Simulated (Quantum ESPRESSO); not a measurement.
# SnS₂: electron bands

A single layer of SnS₂ with a hexagonal cell, 3.0 Å from its lowest to its highest nuclei, with a = 3.705 Å in the plane. The bands below were calculated in Quantum ESPRESSO with the PBE functional (a plane-wave cutoff of 1143 eV). Dots are the computed points. Zero is the top of the valence band.

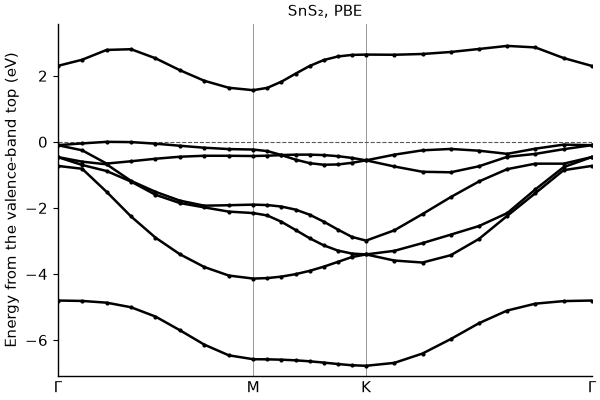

Along this path the valence-band top lies between Γ and M (about 25 % of the way from Γ) and the conduction-band bottom at M. That makes an indirect gap of 1.56 eV. Vertical transitions start at 1.80 eV, at M. The top valence bands (5 of them) reach down to −4.1 eV. A gap of 0.7 eV parts them from the next set. Gaps from PBE tend to fall short of measured ones, often by a third or more. Spin–orbit coupling is left out.

```
point  highest filled (eV)  lowest empty (eV)  difference (eV)
    Γ                −0.10               2.30             2.40
    M                −0.23               1.56             1.80
    K                −0.56               2.64             3.20
```

Measured cost of this study's runs, whether or not they are used above (Quantum ESPRESSO's pw.x, PBE, SnS2, 3 atoms, cutoff 84 Ry), all on 8 MPI ranks of Arm Neoverse N1, shared host:

| run | k-mesh | wall time |
| --- | --- | --- |
| SCF | 9×9×1 | 33 s |
| bands at fixed density | – | 18 s |

Each time is that of one step. Some steps read the files of earlier runs, which need not all be listed here.

[This study's Quantum ESPRESSO runs used version 7.5.]
